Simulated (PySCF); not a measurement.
## Geometry relaxation of C₄H₅NS (part 1 of 3)

- system: C₄H₅NS (5-methylthiazole), SMILES Cc1cncs1
- method: HF/3-21G, RHF (PySCF 2.14.0)

The geometry comes from this level: GFN2-xTB symmetrised. Figures and captions count atoms from 1; the log counts them from 0 in places.

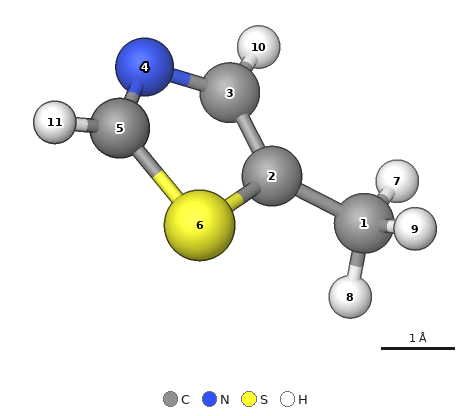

Fig. 1: The input geometry (ball-and-stick view, seen at a tilt; atoms are numbered from 1 in the order of the input). Bond lengths as drawn: C–C 1.36 to 1.48 Å, C–H 1.07 to 1.09 Å, C–N 1.28 to 1.35 Å and C–S 1.74 Å.

The input (calc.py):
```python
from pyscf import gto, symm
from pyscf.hessian import thermo
from pyscf.geomopt.geometric_solver import kernel as optimise

molecule = gto.Mole()
molecule.atom = '''
C      0.305977    -1.194944     4.168534
C      0.456040    -0.507707     1.453262
C      2.477234    -0.616461    -0.134826
N      2.050175     0.137937    -2.541941
C     -0.242214     0.829633    -2.865159
S     -2.147889     0.619666    -0.196639
H      2.132586    -1.877078     4.817088
H     -1.084312    -2.685836     4.463888
H     -0.261536     0.430293     5.297377
H      4.338955    -1.245399     0.379689
H     -0.999181     1.496820    -4.620394
'''
molecule.charge = 0
molecule.max_memory = 1860
molecule.basis = '3-21g'
molecule.verbose = 3
molecule.unit = 'bohr'
molecule.build()

calc0 = molecule.RHF()
calc0.conv_tol = 1e-10
converged, mol_eq = optimise(calc0, maxsteps=80)
print('converged:', converged)
print(mol_eq.tostring())

calc0.reset(mol_eq)
molecule = mol_eq
calc0.kernel()
e_tot = calc0.e_tot
print(f'total energy: {e_tot:.8f} hartree')
hess = calc0.Hessian().kernel()
modes = thermo.harmonic_analysis(molecule, hess)
thermo.dump_normal_mode(molecule, modes)
symm.geom.TOLERANCE = 1e-3  # for the symmetry number
th = thermo.thermo(calc0, modes['freq_au'], 298.15, 101325)
thermo.dump_thermo(molecule, th)
```

Machine: 1 thread of Arm Neoverse V1, 24 GiB of memory available, shared host.

Launch command:
```bash
OMP_NUM_THREADS=1 python calc.py
```

The program's output:
```
#|     Arguments passed to driver run_optimizer():      |#
customengine              <pyscf.geomopt.geometric_solver.PySCFEngine object>
maxiter                   80
----------------------------------------------------------
Custom engine selected.
Bonds will be generated from interatomic distances less than 1.20 times sum of covalent radii
33 internal coordinates being used (instead of 33 Cartesians)
Internal coordinate system (atoms numbered from 1):
Distance 1-2
Distance 1-7
Distance 1-8
Distance 1-9
Distance 2-3
Distance 2-6
Distance 3-4
Distance 3-10
Distance 4-5
Distance 5-6
Distance 5-11
Angle 2-1-7
Angle 2-1-8
Angle 2-1-9
Angle 7-1-8
Angle 7-1-9
Angle 8-1-9
Angle 1-2-6
Angle 3-2-6
Angle 2-3-10
Angle 4-3-10
Angle 3-4-5
Angle 4-5-11
Angle 6-5-11
Angle 2-6-5
Out-of-Plane 2-1-3-6
Out-of-Plane 3-2-4-10
Out-of-Plane 5-4-6-11
Dihedral 7-1-2-3
Dihedral 7-1-2-6
Dihedral 8-1-2-3
Dihedral 8-1-2-6
Dihedral 9-1-2-3
Dihedral 9-1-2-6
Dihedral 1-2-3-4
Dihedral 1-2-3-10
Dihedral 6-2-3-4
Dihedral 6-2-3-10
Dihedral 1-2-6-5
Dihedral 3-2-6-5
Dihedral 2-3-4-5
Dihedral 10-3-4-5
Dihedral 3-4-5-6
Dihedral 3-4-5-11
Dihedral 4-5-6-2
Dihedral 11-5-6-2
Translation-X 1-11
Translation-Y 1-11
Translation-Z 1-11
Rotation-A 1-11
Rotation-B 1-11
Rotation-C 1-11
<class 'geometric.internal.Distance'> : 11
<class 'geometric.internal.Angle'> : 14
<class 'geometric.internal.OutOfPlane'> : 3
<class 'geometric.internal.Dihedral'> : 18
<class 'geometric.internal.TranslationX'> : 1
<class 'geometric.internal.TranslationY'> : 1
<class 'geometric.internal.TranslationZ'> : 1
<class 'geometric.internal.RotationA'> : 1
<class 'geometric.internal.RotationB'> : 1
<class 'geometric.internal.RotationC'> : 1
> ===== Optimization Info: ====
> Job type: Energy minimization
> Maximum number of optimization cycles: 80
> Initial / maximum trust radius (Angstrom): 0.100 / 0.300
> Convergence Criteria:
> Will converge when all 5 criteria are reached:
>  |Delta-E| < 1.00e-06
>  RMS-Grad  < 3.00e-04
>  Max-Grad  < 4.50e-04
>  RMS-Disp  < 1.20e-03
>  Max-Disp  < 1.80e-03
> === End Optimization Info ===

Geometry optimization cycle 1
Cartesian coordinates (Angstrom)
 Atom        New coordinates             dX        dY        dZ
   C   0.161916  -0.632337   2.205893    0.000000  0.000000  0.000000
   C   0.241326  -0.268667   0.769033    0.000000  0.000000  0.000000
   C   1.310896  -0.326217  -0.071347    0.000000  0.000000  0.000000
   N   1.084906   0.072993  -1.345137    0.000000  0.000000  0.000000
   C  -0.128174   0.439023  -1.516177    0.000000 -0.000000  0.000000
   S  -1.136614   0.327913  -0.104057    0.000000  0.000000  0.000000
   H   1.128516  -0.993307   2.549093    0.000000  0.000000  0.000000
   H  -0.573793  -1.421283   2.362188    0.000000  0.000000 -0.000000
   H  -0.138399   0.227701   2.803251    0.000000  0.000000  0.000000
   H   2.296076  -0.659037   0.200923    0.000000  0.000000  0.000000
   H  -0.528744   0.792083  -2.445007    0.000000  0.000000  0.000000
converged SCF energy = -603.186474818782
--------------- RHF_Scanner gradients ---------------
         x                y                z
0 C     0.0009207153     0.0033308744    -0.0064961552
1 C    -0.0370724354     0.0098767173    -0.0000459862
2 C    -0.0019736079     0.0125526009    -0.0446733133
3 N     0.0083550047    -0.0091863111     0.0257619012
4 C    -0.0064166667    -0.0086579107     0.0391242160
5 S     0.0343363774    -0.0071627314    -0.0072476829
6 H     0.0033781319    -0.0022235053    -0.0005376427
7 H    -0.0029597858    -0.0022121075    -0.0007389183
8 H    -0.0027826312     0.0035093204    -0.0001004766
9 H     0.0071295282    -0.0016147214    -0.0010936880
10 H    -0.0029146305     0.0017877743    -0.0039522540
----------------------------------------------
cycle 1: E = -603.186474819  dE = -603.186  norm(grad) = 0.086969
Step    0 : Gradient = 2.622e-02/4.645e-02 (rms/max) Energy = -603.1864748188
Hessian Eigenvalues: 2.30000e-02 2.30000e-02 2.30000e-02 ... 5.10713e-01 5.28139e-01 7.11171e-01

Geometry optimization cycle 2
Cartesian coordinates (Angstrom)
 Atom        New coordinates             dX        dY        dZ
   C   0.177208  -0.645141   2.231513    0.015291 -0.012804  0.025620
   C   0.237318  -0.273349   0.782743   -0.004008 -0.004682  0.013710
   C   1.290931  -0.329941  -0.043080   -0.019965 -0.003724  0.028267
   N   1.061097   0.082054  -1.352115   -0.023809  0.009061 -0.006978
   C  -0.138862   0.464332  -1.600039   -0.010688  0.025309 -0.083862
   S  -1.162882   0.342402  -0.138404   -0.026268  0.014489 -0.034347
   H   1.145422  -0.995533   2.563947    0.016906 -0.002226  0.014854
   H  -0.543211  -1.436850   2.406953    0.030582 -0.015566  0.044765
   H  -0.104862   0.201519   2.846992    0.033537 -0.026183  0.043741
   H   2.260307  -0.662738   0.246980   -0.035769 -0.003702  0.046057
   H  -0.504553   0.812111  -2.536834    0.024191  0.020028 -0.091827
converged SCF energy = -603.190785162013
--------------- RHF_Scanner gradients ---------------
         x                y                z
0 C     0.0034724860    -0.0001226324    -0.0001525319
1 C    -0.0085908637     0.0009999751     0.0044750379
2 C     0.0080036596    -0.0008460793    -0.0052710442
3 N     0.0000477135    -0.0054204405     0.0206564003
4 C    -0.0262150219     0.0112376804    -0.0164413741
5 S     0.0257590632    -0.0045746506    -0.0082492247
6 H    -0.0012454630    -0.0001774589     0.0010884183
7 H     0.0001136611    -0.0001931445     0.0009335242
8 H    -0.0000164472    -0.0006867146     0.0007072639
9 H    -0.0014798099    -0.0003322009     0.0027945691
10 H     0.0001510224     0.0001156662    -0.0005410386
----------------------------------------------
cycle 2: E = -603.190785162  dE = -0.00431034  norm(grad) = 0.0500699
Step    1 : Displace = 5.503e-02/9.705e-02 (rms/max) Trust = 1.000e-01 (=) Grad = 1.510e-02/3.292e-02 (rms/max) E (change) = -603.1907851620 (-4.310e-03) Quality = 0.733
Hessian Eigenvalues: 2.29999e-02 2.30000e-02 2.30002e-02 ... 5.10655e-01 5.79918e-01 7.89865e-01

Geometry optimization cycle 3
Cartesian coordinates (Angstrom)
 Atom        New coordinates             dX        dY        dZ
   C   0.180485  -0.645560   2.224116    0.003278 -0.000419 -0.007397
   C   0.219513  -0.267169   0.773731   -0.017805  0.006180 -0.009012
   C   1.274600  -0.326838  -0.039483   -0.016330  0.003103  0.003597
   N   1.085329   0.081202  -1.373584    0.024232 -0.000852 -0.021469
   C  -0.116827   0.453403  -1.579460    0.022035 -0.010929  0.020579
   S  -1.226198   0.357606  -0.134202   -0.063316  0.015203  0.004201
   H   1.157205  -0.987195   2.534748    0.011783  0.008338 -0.029199
   H  -0.529584  -1.440838   2.408376    0.013627 -0.003989  0.001422
   H  -0.088842   0.196004   2.848163    0.016020 -0.005515  0.001171
   H   2.235532  -0.660847   0.262353   -0.024775  0.001891  0.015373
   H  -0.473302   0.799097  -2.516101    0.031251 -0.013014  0.020734
converged SCF energy = -603.192331825887
--------------- RHF_Scanner gradients ---------------
         x                y                z
0 C     0.0020541534    -0.0012941960     0.0018041717
1 C    -0.0003441716     0.0005046257    -0.0020144519
2 C     0.0022037577    -0.0001451095    -0.0015831215
3 N     0.0141275980    -0.0018627560    -0.0070122467
4 C    -0.0067106827     0.0007730473     0.0037314046
5 S    -0.0112961612     0.0027263919     0.0009197310
6 H    -0.0021099806     0.0010019242     0.0002172404
7 H     0.0013690746     0.0009900412     0.0006429544
8 H     0.0012290909    -0.0020142877     0.0001146029
9 H    -0.0042438021     0.0010583834     0.0002996323
10 H     0.0037211237    -0.0017380644     0.0028800830
----------------------------------------------
cycle 3: E = -603.192331826  dE = -0.00154666  norm(grad) = 0.0229645
Step    2 : Displace = 3.178e-02/6.530e-02 (rms/max) Trust = 1.000e-01 (=) Grad = 6.924e-03/1.588e-02 (rms/max) E (change) = -603.1923318259 (-1.547e-03) Quality = 0.514
Hessian Eigenvalues: 2.29998e-02 2.30000e-02 2.30002e-02 ... 5.10568e-01 6.70844e-01 7.53048e-01

Geometry optimization cycle 4
Cartesian coordinates (Angstrom)
 Atom        New coordinates             dX        dY        dZ
   C   0.171743  -0.644081   2.228688   -0.008743  0.001478  0.004572
   C   0.249000  -0.276490   0.782155    0.029487 -0.009321  0.008424
   C   1.293122  -0.329263  -0.046865    0.018522 -0.002426 -0.007382
   N   1.075620   0.083318  -1.372056   -0.009709  0.002116  0.001529
   C  -0.121419   0.454092  -1.577360   -0.004592  0.000689  0.002100
   S  -1.192457   0.344436  -0.115624    0.033741 -0.013170  0.018578
   H   1.141157  -0.992665   2.563704   -0.016048 -0.005471  0.028956
   H  -0.552699  -1.433583   2.393290   -0.023115  0.007256 -0.015086
   H  -0.112916   0.209433   2.833697   -0.024075  0.013429 -0.014466
   H   2.268907  -0.660335   0.227560    0.033375  0.000512 -0.034793
   H  -0.502146   0.804004  -2.508532   -0.028845  0.004907  0.007569
converged SCF energy = -603.193073844711
--------------- RHF_Scanner gradients ---------------
         x                y                z
0 C    -0.0017512810     0.0001652371     0.0003635668
1 C     0.0016331694    -0.0013538202     0.0034701951
2 C    -0.0020399923     0.0016626379    -0.0039329554
3 N     0.0025407542    -0.0004678735    -0.0009251765
4 C    -0.0014779634     0.0000576604     0.0013412933
5 S     0.0003122738    -0.0000751504    -0.0000360578
6 H     0.0002530603     0.0001738575    -0.0006482313
7 H    -0.0000912340    -0.0000596158     0.0001203541
8 H    -0.0000049226     0.0000981886     0.0001801943
9 H    -0.0000296037    -0.0001156062     0.0004252364
10 H     0.0006557392    -0.0000855154    -0.0003584189
----------------------------------------------
cycle 4: E = -603.193073845  dE = -0.000742019  norm(grad) = 0.00742484
Step    3 : Displace = 2.933e-02/4.816e-02 (rms/max) Trust = 1.000e-01 (=) Grad = 2.239e-03/4.732e-03 (rms/max) E (change) = -603.1930738447 (-7.420e-04) Quality = 0.971
Hessian Eigenvalues: 2.29996e-02 2.30001e-02 2.30003e-02 ... 5.11655e-01 6.46137e-01 7.46974e-01

Geometry optimization cycle 5
Cartesian coordinates (Angstrom)
 Atom        New coordinates             dX        dY        dZ
   C   0.175487  -0.643057   2.222481    0.003745  0.001025 -0.006206
   C   0.241584  -0.273080   0.776760   -0.007416  0.003409 -0.005395
   C   1.295887  -0.332950  -0.036904    0.002765 -0.003687  0.009961
   N   1.070634   0.081760  -1.360647   -0.004987 -0.001559  0.011408
   C  -0.123067   0.454106  -1.575925   -0.001649  0.000014  0.001436
   S  -1.198530   0.347047  -0.119947   -0.006073  0.002611 -0.004323
   H   1.145390  -0.992176   2.556964    0.004233  0.000490 -0.006741
   H  -0.548347  -1.433156   2.387616    0.004352  0.000427 -0.005674
   H  -0.109428   0.210155   2.827929    0.003489  0.000722 -0.005767
   H   2.272081  -0.664181   0.237948    0.003175 -0.003846  0.010388
   H  -0.503780   0.804398  -2.507618   -0.001634  0.000394  0.000914
converged SCF energy = -603.193020568173
--------------- RHF_Scanner gradients ---------------
         x                y                z
0 C     0.0010480267    -0.0000905408    -0.0007555266
1 C    -0.0014206453     0.0012443043    -0.0031203298
2 C     0.0043793800    -0.0017711032     0.0021530113
3 N    -0.0019498021    -0.0004710679     0.0038400327
4 C    -0.0025647171     0.0005315339     0.0004833166
5 S    -0.0005347313     0.0006237657    -0.0018419281
6 H     0.0004333748    -0.0002201470     0.0002024078
7 H    -0.0000709869    -0.0000520227    -0.0004457408
8 H    -0.0000357940     0.0003552803    -0.0003469009
9 H     0.0010191218    -0.0003586843     0.0003247810
10 H    -0.0003032267     0.0002086817    -0.0004931232
----------------------------------------------
cycle 5: E = -603.193020568  dE = 5.32765e-05  norm(grad) = 0.00861659
Step    4 : Displace = 8.483e-03/1.254e-02 (rms/max) Trust = 1.414e-01 (+) Grad = 2.598e-03/5.191e-03 (rms/max) E (change) = -603.1930205682 (+5.328e-05) Quality = -0.521
Hessian Eigenvalues: 2.29981e-02 2.30001e-02 2.30009e-02 ... 5.71645e-01 7.01230e-01 8.27937e-01

Geometry optimization cycle 6
Cartesian coordinates (Angstrom)
 Atom        New coordinates             dX        dY        dZ
   C   0.174528  -0.643673   2.225729   -0.000959 -0.000616  0.003247
   C   0.244293  -0.274410   0.779056    0.002709 -0.001330  0.002296
   C   1.293574  -0.331191  -0.041183   -0.002314  0.001759 -0.004278
   N   1.073252   0.082614  -1.366507    0.002618  0.000854 -0.005859
   C  -0.120884   0.454060  -1.577919    0.002183 -0.000046 -0.001995
   S  -1.195195   0.345769  -0.118408    0.003335 -0.001278  0.001539
   H   1.143172  -0.992979   2.562451   -0.002218 -0.000803  0.005487
   H  -0.549791  -1.433232   2.390629   -0.001444 -0.000077  0.003013
   H  -0.110974   0.209349   2.830883   -0.001546 -0.000806  0.002953
   H   2.269526  -0.661939   0.232111   -0.002555  0.002243 -0.005837
   H  -0.503590   0.804498  -2.508185    0.000190  0.000101 -0.000567
converged SCF energy = -603.193119750907
```

The PySCF run behind this (11 atoms in its input) took 40 s on one thread of Arm Neoverse V1. The machine was shared with other jobs.
